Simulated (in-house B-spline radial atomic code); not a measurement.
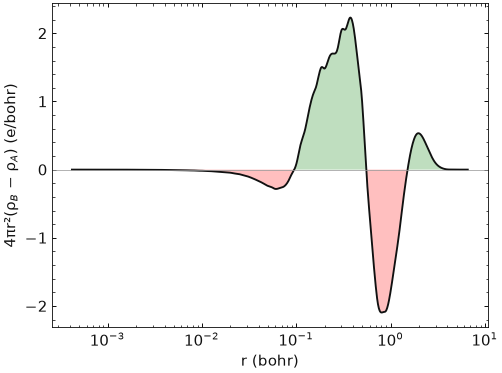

The Cd⁸⁺ ion was computed in two configurations: [Ar] 3d10 4s2 4p5 4d4 5p1 (high spin); [Ar] 3d9 4s2 4p6 4d4 4f1 (high spin). All numbers are computed, not measured: non-relativistic LDA (Slater, VWN5), spin-polarised, spherical fractional occupations, point nucleus, basis-set limit (an in-house B-spline radial code).

The plot shows the radial density of run B less that of run A; on the logarithmic r axis, areas aren't charges.

**Which run is A and which is B? Where does the charge move?**

A is [Ar] 3d9 4s2 4p6 4d4 4f1 (high spin); B is [Ar] 3d10 4s2 4p5 4d4 5p1 (high spin). B holds 1.2 electrons more than A where the difference is positive (most at r = 0.37 bohr) and 1.2 electrons fewer where it is negative (most at r = 0.80 bohr), with no net change. The energy of B less that of A is −365.2 eV.

Of two timed runs behind this, the shorter took 0.15 s of wall time and the longer 0.16 s, on one thread (processor not recorded).
